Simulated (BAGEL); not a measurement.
# GeH3O (SMILES [O][GeH3]) at ROHF/def2-TZVP (density fitting with qzvpp-jkfit)

What is the vertical doublet–quartet gap of GeH3O at ROHF/def2-TZVP (density fitting with qzvpp-jkfit)? 

Program for the calculation: BAGEL 1.2.2.

3 further runs of the same task are left out: 2 that didn't finish, 1 set aside as unsound or not needed.

**1. The molecule**

GeH3O: 5 atoms, total charge 0, spin state doublet. SMILES: `[O][GeH3]`. Geometry: relaxed at PBE0-D4/def2-TZVP.

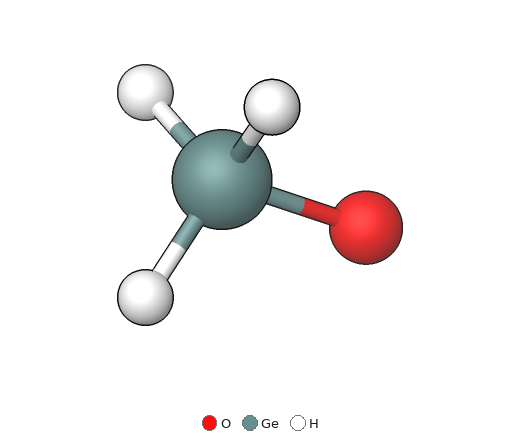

Viewed from a chosen angle; oxygen red, germanium teal, hydrogen white.

**2. The energy at ROHF/def2-TZVP (density fitting with qzvpp-jkfit)**

File calc.json:

```json
{ "bagel" : [

{
  "title" : "molecule",
  "basis" : "def2-tzvp.json",
  "df_basis" : "qzvpp-jkfit",
  "angstrom" : true,
  "geometry" : [
    { "atom" : "O", "xyz" : [   -1.443900,    0.418600,    0.777300 ] },
    { "atom" : "Ge", "xyz" : [    0.072300,   -0.056300,   -0.056900 ] },
    { "atom" : "H", "xyz" : [   -0.162200,   -0.091200,   -1.574700 ] },
    { "atom" : "H", "xyz" : [    0.548000,   -1.418100,    0.471500 ] },
    { "atom" : "H", "xyz" : [    1.035700,    1.073400,    0.341400 ] }
  ]
},
{ "title" : "rohf", "nopen" : 1 },
{ "title" : "print", "file" : "orbitals.molden", "orbitals" : true }

]}
```

The basis set def2-TZVP is read from a file made from the Basis Set Exchange's data (not shown).

Command:

```console
BAGEL_NUM_THREADS=1 BAGEL calc.json > calc.out
```

Output:

```text
* using 1 threads per process

  ===============================================================
  ===============================================================

  *** Geometry ***

  { "atom" : "O", "xyz" : [     -2.728576,      0.791039,      1.468884 ] },
  { "atom" : "Ge", "xyz" : [      0.136627,     -0.106392,     -0.107525 ] },
  { "atom" : "H", "xyz" : [     -0.306514,     -0.172343,     -2.975752 ] },
  { "atom" : "H", "xyz" : [      1.035570,     -2.679821,      0.891006 ] },
  { "atom" : "H", "xyz" : [      1.957189,      2.028432,      0.645152 ] },

  Number of auxiliary basis functions:      397

  Since a DF basis is specified, we compute 2- and 3-index integrals:
    o Being stored without compression. Storage requirement is 0.030 GB

  Number of basis functions:       97
  Number of electrons      :       43

    * METHOD: MOLECULE                             0.17

  *** Open-shell HF ***

  === Nuclear Repulsion ===
   113.9098813994

      * DIIS with orbital gradients will be used.

  === ROHF iteration (def2-tzvp.json) ===
      0      -2151.35917232          0.06283484           0.13
      1      -2150.89394881          0.09676357           0.13
      2      -2150.61693137          0.10421110           0.13
      3      -2151.90562605          0.01113654           0.13
      4      -2151.94437026          0.00651552           0.13
      5      -2151.96033990          0.00135994           0.13
      6      -2151.96165313          0.00051507           0.13
      7      -2151.96178088          0.00023534           0.13
      8      -2151.96178180          0.00009288           0.13
      9      -2151.96179361          0.00005801           0.13
     10      -2151.96179533          0.00004938           0.13
     11      -2151.96180008          0.00003193           0.13
     12      -2151.96180256          0.00001193           0.13
     13      -2151.96180329          0.00000453           0.13
     14      -2151.96180326          0.00000272           0.14
     15      -2151.96180325          0.00000130           0.13
     16      -2151.96180325          0.00000048           0.13
     17      -2151.96180325          0.00000031           0.13
     18      -2151.96180325          0.00000026           0.13
     19      -2151.96180325          0.00000025           0.13
     20      -2151.96180325          0.00000024           0.13
     21      -2151.96180325          0.00000024           0.13
     22      -2151.96180325          0.00000024           0.13
     23      -2151.96180325          0.00000025           0.13
     24      -2151.96180325          0.00000024           0.13
     25      -2151.96180325          0.00000024           0.13
     26      -2151.96180325          0.00000024           0.13
     27      -2151.96180325          0.00000024           0.13
     28      -2151.96180325          0.00000025           0.13
     29      -2151.96180325          0.00000023           0.13
     30      -2151.96180325          0.00000025           0.13
     31      -2151.96180325          0.00000030           0.13
     32      -2151.96180325          0.00000027           0.13
     33      -2151.96180325          0.00000033           0.13
     34      -2151.96180325          0.00000021           0.13
     35      -2151.96180326          0.00000033           0.13
     36      -2151.96180326          0.00000018           0.13
     37      -2151.96180326          0.00000037           0.13
     38      -2151.96180326          0.00000016           0.13
     39      -2151.96180326          0.00000046           0.13
     40      -2151.96180325          0.00000062           0.13
     41      -2151.96180326          0.00000006           0.13
     42      -2151.96180326          0.00000003           0.13
     43      -2151.96180326          0.00000002           0.13
     44      -2151.96180326          0.00000003           0.13
     45      -2151.96180326          0.00000003           0.13
     46      -2151.96180326          0.00000002           0.13
     47      -2151.96180326          0.00000000           0.13
    * SCF iteration converged.

    * S^2 (ROHF) is 0.7500

    * Permanent dipole moment:
           (   -0.679351,     0.253668,     0.400356) a.u.

    * METHOD: ROHF                                 6.45

    * METHOD: PRINT                                0.02

  ===============================================================
```

It took 6.9 s on 1 thread of Arm Neoverse V2, shared host; peak memory 0.11 GiB.

**3. The quartet, same level**

File input.json:

```json
{ "bagel" : [

{
  "title" : "molecule",
  "basis" : "def2-tzvp.json",
  "df_basis" : "qzvpp-jkfit",
  "angstrom" : true,
  "geometry" : [
    { "atom" : "O", "xyz" : [   -1.443900,    0.418600,    0.777300 ] },
    { "atom" : "Ge", "xyz" : [    0.072300,   -0.056300,   -0.056900 ] },
    { "atom" : "H", "xyz" : [   -0.162200,   -0.091200,   -1.574700 ] },
    { "atom" : "H", "xyz" : [    0.548000,   -1.418100,    0.471500 ] },
    { "atom" : "H", "xyz" : [    1.035700,    1.073400,    0.341400 ] }
  ]
},
{
  "title" : "rohf",
  "nopen" : 3
},
{
  "title" : "print",
  "file" : "orbitals.molden",
  "orbitals" : true
}

]}
```

The basis set def2-TZVP is read from a file made from the Basis Set Exchange's data (not shown).

Command:

```console
BAGEL_NUM_THREADS=1 BAGEL input.json > input.out
```

Output:

```text
* using 1 threads per process

  ===============================================================
  ===============================================================

  *** Geometry ***

  { "atom" : "O", "xyz" : [     -2.728576,      0.791039,      1.468884 ] },
  { "atom" : "Ge", "xyz" : [      0.136627,     -0.106392,     -0.107525 ] },
  { "atom" : "H", "xyz" : [     -0.306514,     -0.172343,     -2.975752 ] },
  { "atom" : "H", "xyz" : [      1.035570,     -2.679821,      0.891006 ] },
  { "atom" : "H", "xyz" : [      1.957189,      2.028432,      0.645152 ] },

  Number of auxiliary basis functions:      397

  Since a DF basis is specified, we compute 2- and 3-index integrals:
    o Being stored without compression. Storage requirement is 0.030 GB

  Number of basis functions:       97
  Number of electrons      :       43

    * METHOD: MOLECULE                             0.17

  *** Open-shell HF ***

  === Nuclear Repulsion ===
   113.9098813994

      * DIIS with orbital gradients will be used.

  === ROHF iteration (def2-tzvp.json) ===
      0      -2150.99392673          0.06232682           0.12
      1      -2149.33425890          0.12019550           0.12
      2      -2148.11322577          0.14750632           0.12
      3      -2151.55514348          0.01832060           0.12
      4      -2151.63530845          0.00858715           0.12
      5      -2151.67901593          0.01006948           0.12
      6      -2151.71329031          0.00593186           0.12
      7      -2151.72750637          0.00148845           0.12
      8      -2151.72984000          0.00063642           0.12
      9      -2151.73017488          0.00037776           0.12
     10      -2151.73047112          0.00024004           0.12
     11      -2151.73056496          0.00011959           0.12
     12      -2151.73065013          0.00006733           0.12
     13      -2151.73067888          0.00005661           0.13
     14      -2151.73068453          0.00004387           0.12
     15      -2151.73068638          0.00003319           0.12
     16      -2151.73069299          0.00002200           0.13
     17      -2151.73069576          0.00001251           0.12
     18      -2151.73069672          0.00000606           0.12
     19      -2151.73069526          0.00000387           0.12
     20      -2151.73069509          0.00000261           0.12
     21      -2151.73069487          0.00000158           0.13
     22      -2151.73069480          0.00000078           0.12
     23      -2151.73069485          0.00000045           0.12
     24      -2151.73069495          0.00000030           0.12
     25      -2151.73069502          0.00000022           0.12
     26      -2151.73069504          0.00000016           0.12
     27      -2151.73069505          0.00000011           0.12
     28      -2151.73069506          0.00000005           0.13
     29      -2151.73069504          0.00000003           0.13
     30      -2151.73069504          0.00000002           0.13
     31      -2151.73069504          0.00000001           0.13
     32      -2151.73069504          0.00000001           0.13
    * SCF iteration converged.

    * S^2 (ROHF) is 3.7500

    * Permanent dipole moment:
           (    0.820152,    -0.358165,    -0.516873) a.u.

    * METHOD: ROHF                                 4.32

    * METHOD: PRINT                                0.02

  ===============================================================
```

Wall time 4.8 s (1 thread of Arm Neoverse V2, shared host); peak memory 0.11 GiB.

**4. What came out**

At ROHF/def2-TZVP (density fitting with qzvpp-jkfit):

| quantity | value |
| --- | --- |
| doublet: total energy | -2151.96180 Eh |
| doublet: dipole moment | 2.11 D |
| doublet: ⟨S²⟩ | 0.750 |
| quartet: total energy | -2151.73070 Eh |
| quartet: dipole moment | 2.63 D |
| quartet: ⟨S²⟩ | 3.750 |
| vertical energy of the quartet above the doublet | 6.289 eV |

At this shape the quartet lies 6.29 eV (607 kJ/mol) above the doublet.
